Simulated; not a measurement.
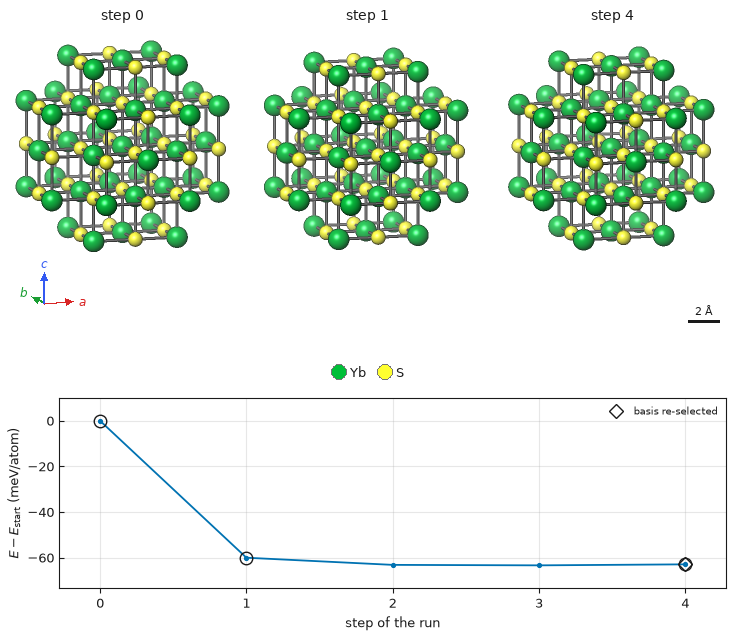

Frames of a relaxation of a crystal of YbS (a generated structure, set up in Fm-3m), marked on the history of the run. A ball-and-stick model of the conventional cell (4 times the calculation's cell), seen slightly off an axis. Lengths and directions refer to the drawn axes.

All numbers below come from DFT PBEsol, scalar-relativistic, plane waves, PAW.

Input
```yaml
crystal:
  lattice:
    - [0.0, 2.84792914, 2.84792914]
    - [2.84792914, 0.0, 2.84792914]
    - [2.84792914, 2.84792914, 0.0]
  atoms:
    - { symbol: Yb, position: [0.5, 0.5, 0.5] }
    - { symbol: S, position: [0.0, 0.0, 0.0] }
basis:
  ecutwfc: 420
kpoints:
  mp_grid: { grid: [10, 10, 10] }
hamiltonian:
  xc: pbesol
scf:
  occupations: { method: gaussian, width: 0.05 }
output:
  forces: true
  stress: true
  eigenvalues: true
  write_density: true
  write_potential: true
  elf: true
  volumetric_format: npy
relax:
  adjacent_minimum: "off"
  f_tol: 0.005
  max_steps: 80
  cell: { stress_tol: 0.05 }
```

Run as
```bash
dft run input.yaml --threads 8 --pin off --max-ram 14336MiB --backend cpu --events-out ev --progress --plain --runs-dir out
```

Q: What happens along the run?

A: Over 3 accepted moves (4 points after the start) the energy falls by 62.9 meV per atom. All forces vanish by symmetry, so only the cell relaxes. The pressure goes from −6.69 to −0.05 GPa. The SCF was repeated once at an unchanged geometry on a basis and grid sized afresh for the cell, which shifted the energy by 0.4 meV per atom at most. The atoms keep their places relative to the cell (all moves are under 0.005 Å). The drawn cell changes as follows: a = b = c 5.696 → 5.466 Å (−4.0 %); the volume changes by −11.6 %. Some distances before and after: Yb1–S2 2.848 → 2.733 Å. The space group stays Fm-3m (No. 225). Cost: 2.9 s on 8 threads of Arm Neoverse V1 (shared host), peak memory 0.42 GiB. From step 0 to 1: volume −14.0 %, energy −60.0 meV per atom. From step 1 to 4: volume +2.8 %, energy −2.9 meV per atom.

```tsv
step	E − E(0), meV/atom	pressure, GPa	volume, Å³/atom	note
0	0.00	-6.69	23.099	
1	-59.99	2.08	19.857	
2	-63.12	-0.44	20.540	
3	-63.33	-0.02	20.417	
4	-62.89	-0.05	20.417	same geometry, new basis
```

Limits of the set-up: 4f states are treated without a Hubbard U.
